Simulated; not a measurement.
Run report: C₅H₁₀O₃, geometry relaxation (part 1 of 2)

C₅H₁₀O₃, computed with MP2/6-31G*, RHF.

The geometry comes from this level: PBE0-D4/def2-TZVP. Figures and captions count atoms from 1; the log counts them from 0 in places.

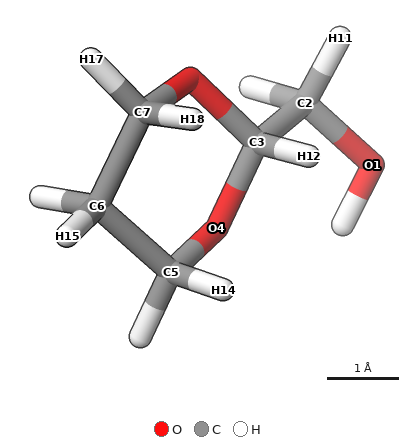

Fig. 1: The structure as given in the input (stick view, seen at a tilt; atoms are numbered from 1 in the order of the input). Bond lengths as drawn: C–C 1.51 to 1.52 Å, C–H 1.09 to 1.11 Å, C–O 1.39 to 1.41 Å and H–O 0.96 Å.

The input:
```yaml
crystal:
  periodic: [false, false, false]
  atoms:
    - symbol: O
      position_ang: [3.098270, -0.218170, -0.050230]
    - symbol: C
      position_ang: [2.120560, 0.555900, 0.593490]
    - symbol: C
      position_ang: [0.745460, -0.042070, 0.416360]
    - symbol: O
      position_ang: [0.500950, -0.114060, -0.964430]
    - symbol: C
      position_ang: [-0.767410, -0.679510, -1.232810]
    - symbol: C
      position_ang: [-1.852340, 0.122950, -0.539410]
    - symbol: C
      position_ang: [-1.494580, 0.260570, 0.928780]
    - symbol: O
      position_ang: [-0.180720, 0.765560, 1.071660]
    - symbol: H
      position_ang: [2.804130, -0.335480, -0.959370]
    - symbol: H
      position_ang: [2.092140, 1.587090, 0.217360]
    - symbol: H
      position_ang: [2.364700, 0.583430, 1.656300]
    - symbol: H
      position_ang: [0.703960, -1.066900, 0.831300]
    - symbol: H
      position_ang: [-0.888350, -0.681350, -2.316870]
    - symbol: H
      position_ang: [-0.784180, -1.723730, -0.883550]
    - symbol: H
      position_ang: [-2.822770, -0.369180, -0.651410]
    - symbol: H
      position_ang: [-1.917670, 1.115220, -0.993620]
    - symbol: H
      position_ang: [-2.154890, 0.957250, 1.446610]
    - symbol: H
      position_ang: [-1.567250, -0.717540, 1.429840]
basis:
  gaussian: {orbitals: "6-31G*"}
correlation: {method: mp2}
relax: {f_tol: 0.002}
output: {orbitals: {seedname: orbitals}}
```

Hardware: 4 threads of Arm Neoverse V2, 24 GiB of memory available, shared host.

Run as:
```bash
dft run input.yaml --threads 4 --pin off --max-ram 12180MiB --events-out events.jsonl --progress --plain --runs-dir runs
```

Output:
```
The last accepted step is kept in runs//last_step.txt (removed where the run ends without a failure and the disk answers)
Functional definition: HF
  name "HF"
  exchange = exact_x
  correlation = 0
these checks for a lower state are left out or cut short: cluster_reference
1586 factors; integrals over basis functions are off by at most 3.6e-4 eV
mean field evaluation 1: about -11416.7061 eV, gradient 4.4e1 eV
mean field evaluation 2: about -11416.8599 eV, gradient 4.4e1 eV
mean field evaluation 4: about -11421.2536 eV, gradient 5.2e0 eV
mean field evaluation 8: about -11421.3225 eV, gradient 2.1e-1 eV
mean field -11421.32267215 eV, -419.7258665510 hartree, gradient 6.1e-6 eV, S^2 0.000000; 0 other end points of the search recorded, 0 dependent functions left out
8 core orbitals not correlated: weight in the atoms' cores, before any rotation towards them, 1.000 or more for the frozen orbitals, at most 0.000 for the correlated occupied ones
reference -11421.32267215 eV, -419.7258665510 hartree; 24, 24 occupied and 108, 108 virtual orbitals, 1586 factors
second order -32.02973613 eV of doubles, -0.00000000 eV of singles
the calculation of the forces begins
relax step   1: F+E_penalty+E_count = -11453.35240828 eV  Δ(F+E_penalty+E_count) = +0.000e0 eV  max|allowed force component| = 6.485e-1 eV/Å  Δτ_max = 0.0000 Å  (45 SCF iters, accepted)
these checks for a lower state are left out or cut short: starts, cluster_reference, orbital_swaps, neighbouring_geometries, increment
1586 factors; integrals over basis functions are off by at most 3.5e-4 eV
mean field evaluation 16: about -11421.1146 eV, gradient 8.1e-3 eV
mean field -11421.28441547 eV, -419.7244606440 hartree, gradient 4.8e-6 eV, S^2 0.000000; 0 other end points of the search recorded, 0 dependent functions left out
8 core orbitals not correlated: weight in the atoms' cores, before any rotation towards them, 1.000 or more for the frozen orbitals, at most 0.000 for the correlated occupied ones
reference -11421.28441547 eV, -419.7244606440 hartree; 24, 24 occupied and 108, 108 virtual orbitals, 1586 factors
second order -32.09307245 eV of doubles, -0.00000000 eV of singles
the calculation of the forces begins
relax step   2: F+E_penalty+E_count = -11453.37748792 eV  Δ(F+E_penalty+E_count) = -2.508e-2 eV  max|allowed force component| = 2.710e-1 eV/Å  Δτ_max = 0.0227 Å  (42 SCF iters, accepted)
these checks for a lower state are left out or cut short: starts, cluster_reference, orbital_swaps, neighbouring_geometries, increment
1586 factors; integrals over basis functions are off by at most 3.6e-4 eV
mean field -11421.24311125 eV, -419.7229427420 hartree, gradient 4.9e-6 eV, S^2 0.000000; 0 other end points of the search recorded, 0 dependent functions left out
8 core orbitals not correlated: weight in the atoms' cores, before any rotation towards them, 1.000 or more for the frozen orbitals, at most 0.000 for the correlated occupied ones
reference -11421.24311125 eV, -419.7229427420 hartree; 24, 24 occupied and 108, 108 virtual orbitals, 1586 factors
second order -32.14166807 eV of doubles, -0.00000000 eV of singles
the calculation of the forces begins
mean field evaluation 32: about -11421.2431 eV, gradient 4.9e-6 eV
relax step   3: F+E_penalty+E_count = -11453.38477933 eV  Δ(F+E_penalty+E_count) = -7.291e-3 eV  max|allowed force component| = 5.292e-2 eV/Å  Δτ_max = 0.0234 Å  (42 SCF iters, accepted)
these checks for a lower state are left out or cut short: starts, cluster_reference, orbital_swaps, neighbouring_geometries, increment
1586 factors; integrals over basis functions are off by at most 3.6e-4 eV
mean field -11421.24097179 eV, -419.7228641182 hartree, gradient 2.0e-6 eV, S^2 0.000000; 0 other end points of the search recorded, 0 dependent functions left out
8 core orbitals not correlated: weight in the atoms' cores, before any rotation towards them, 1.000 or more for the frozen orbitals, at most 0.000 for the correlated occupied ones
reference -11421.24097179 eV, -419.7228641182 hartree; 24, 24 occupied and 108, 108 virtual orbitals, 1586 factors
second order -32.14402367 eV of doubles, -0.00000000 eV of singles
the calculation of the forces begins
relax step   4: F+E_penalty+E_count = -11453.38499546 eV  Δ(F+E_penalty+E_count) = -2.161e-4 eV  max|allowed force component| = 2.154e-2 eV/Å  Δτ_max = 0.0074 Å  (34 SCF iters, accepted)
these checks for a lower state are left out or cut short: starts, cluster_reference, orbital_swaps, neighbouring_geometries, increment
1586 factors; integrals over basis functions are off by at most 3.6e-4 eV
mean field -11421.24175311 eV, -419.7228928310 hartree, gradient 2.4e-6 eV, S^2 0.000000; 0 other end points of the search recorded, 0 dependent functions left out
8 core orbitals not correlated: weight in the atoms' cores, before any rotation towards them, 1.000 or more for the frozen orbitals, at most 0.000 for the correlated occupied ones
reference -11421.24175311 eV, -419.7228928310 hartree; 24, 24 occupied and 108, 108 virtual orbitals, 1586 factors
second order -32.14328278 eV of doubles, -0.00000000 eV of singles
the calculation of the forces begins
relax step   5: F+E_penalty+E_count = -11453.38503589 eV  Δ(F+E_penalty+E_count) = -4.043e-5 eV  max|allowed force component| = 4.258e-3 eV/Å  Δτ_max = 0.0032 Å  (34 SCF iters, accepted)
these checks for a lower state are left out or cut short: starts, cluster_reference, orbital_swaps, neighbouring_geometries, increment
1586 factors; integrals over basis functions are off by at most 3.6e-4 eV
mean field -11421.24193508 eV, -419.7228995182 hartree, gradient 1.6e-6 eV, S^2 0.000000; 0 other end points of the search recorded, 0 dependent functions left out
8 core orbitals not correlated: weight in the atoms' cores, before any rotation towards them, 1.000 or more for the frozen orbitals, at most 0.000 for the correlated occupied ones
reference -11421.24193508 eV, -419.7228995182 hartree; 24, 24 occupied and 108, 108 virtual orbitals, 1586 factors
second order -32.14310552 eV of doubles, -0.00000000 eV of singles
the calculation of the forces begins
relax step   6: F+E_penalty+E_count = -11453.38504059 eV  Δ(F+E_penalty+E_count) = -4.703e-6 eV  max|allowed force component| = 2.196e-3 eV/Å  Δτ_max = 0.0015 Å  (33 SCF iters, accepted)
these checks for a lower state are left out or cut short: starts, cluster_reference, orbital_swaps, neighbouring_geometries, increment
1586 factors; integrals over basis functions are off by at most 3.6e-4 eV
mean field -11421.24183473 eV, -419.7228958305 hartree, gradient 1.5e-6 eV, S^2 0.000000; 0 other end points of the search recorded, 0 dependent functions left out
8 core orbitals not correlated: weight in the atoms' cores, before any rotation towards them, 1.000 or more for the frozen orbitals, at most 0.000 for the correlated occupied ones
reference -11421.24183473 eV, -419.7228958305 hartree; 24, 24 occupied and 108, 108 virtual orbitals, 1586 factors
second order -32.14320770 eV of doubles, -0.00000000 eV of singles
the calculation of the forces begins
mean field evaluation 64: about -11421.2418 eV, gradient 1.5e-6 eV
relax step   7: F+E_penalty+E_count = -11453.38504243 eV  Δ(F+E_penalty+E_count) = -1.833e-6 eV  max|allowed force component| = 1.159e-3 eV/Å  Δτ_max = 0.0015 Å  (33 SCF iters, accepted)
```

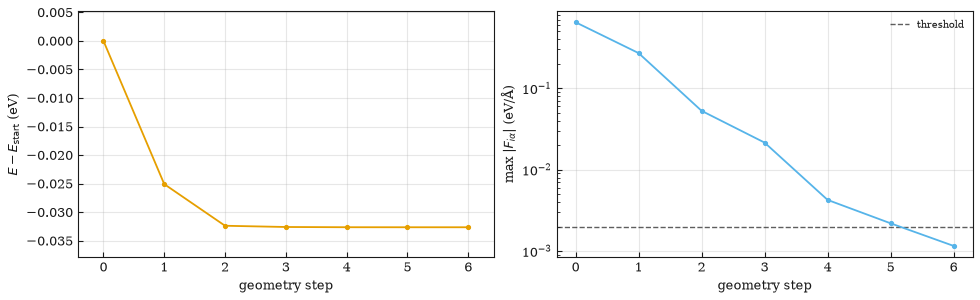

Fig. 2: Progress of the relaxation, step by step (the first geometry is step 0 here and step 1 in the log).

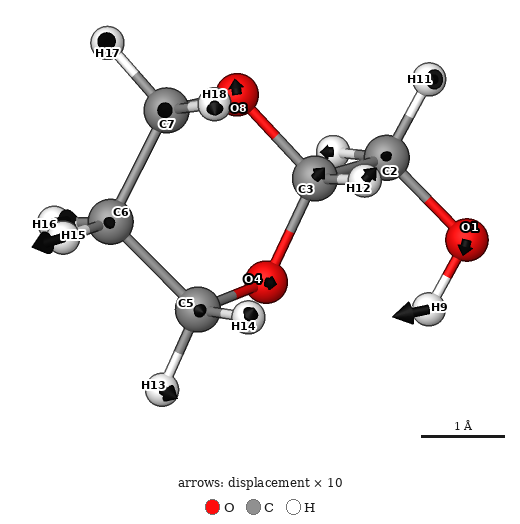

Fig. 3: The starting structure with the displacements as black arrows, magnified 10 times (ball-and-stick view, seen at a tilt). The two geometries are laid on each other by the best rigid fit. H15 moves most after the best rigid fit: 0.051 Å. Largest moves by element: H 0.051 Å, O 0.020 Å, C 0.019 Å. Distances before and after: C7–O8 1.415 → 1.433 Å, C3–O4 1.404 → 1.420 Å, C3–O8 1.393 → 1.407 Å, O1–H9 0.963 → 0.974 Å. After 6 geometry steps the energy has fallen by 0.033 eV. The largest force component goes from 0.65 to 0.0012 eV/Å. (Atoms are counted from 1 in the order of the input.)

```
these checks for a lower state are left out or cut short: cluster_reference
1586 factors; integrals over basis functions are off by at most 3.6e-4 eV
mean field -11421.24183473 eV, -419.7228958305 hartree, gradient 1.5e-6 eV, S^2 0.000000; 1 other end points of the search recorded, 0 dependent functions left out
8 core orbitals not correlated: weight in the atoms' cores, before any rotation towards them, 1.000 or more for the frozen orbitals, at most 0.000 for the correlated occupied ones
reference -11421.24183473 eV, -419.7228958305 hartree; 24, 24 occupied and 108, 108 virtual orbitals, 1586 factors
second order -32.14320770 eV of doubles, -0.00000000 eV of singles
the calculation of the forces begins
Total energy: -11453.38504243 eV, -420.9041369259 hartree
Atom 0 at     3.097264    -0.222257    -0.070275 Å, force     0.000043     0.000146    -0.000049 eV/Å
Atom 1 at     2.122655     0.565138     0.597010 Å, force     0.000392     0.000464     0.000291 eV/Å
Atom 2 at     0.750288    -0.047279     0.433913 Å, force    -0.000098    -0.000971     0.000369 eV/Å
Atom 3 at     0.515429    -0.117358    -0.964424 Å, force     0.000317     0.000188    -0.000554 eV/Å
Atom 4 at    -0.768677    -0.694107    -1.230903 Å, force    -0.000190    -0.001159    -0.000745 eV/Å
Atom 5 at    -1.849519     0.131221    -0.546794 Å, force    -0.000142     0.000996    -0.000497 eV/Å
Atom 6 at    -1.509279     0.249031     0.932572 Å, force    -0.000959    -0.000317     0.001108 eV/Å
Atom 7 at    -0.185516     0.774521     1.089041 Å, force     0.000007     0.000643    -0.000016 eV/Å
Atom 8 at     2.762725    -0.324217    -0.979482 Å, force     0.000098    -0.000117    -0.000289 eV/Å
Atom 9 at     2.077443     1.592981     0.212692 Å, force    -0.000266    -0.000116     0.000182 eV/Å
Atom 10 at     2.392721     0.595672     1.654263 Å, force     0.000158    -0.000199    -0.000025 eV/Å
Atom 11 at     0.711970    -1.070765     0.851636 Å, force    -0.000143     0.000332    -0.000050 eV/Å
Atom 12 at    -0.878197    -0.704286    -2.317632 Å, force     0.000143     0.000101     0.000064 eV/Å
Atom 13 at    -0.787646    -1.733553    -0.866940 Å, force     0.000004     0.000175     0.000058 eV/Å
```

Timing: the run behind this (18 atoms in its input) took 30 s of wall time on 4 threads of Arm Neoverse V2. The machine was shared, so the time is rough. The program was a development build.
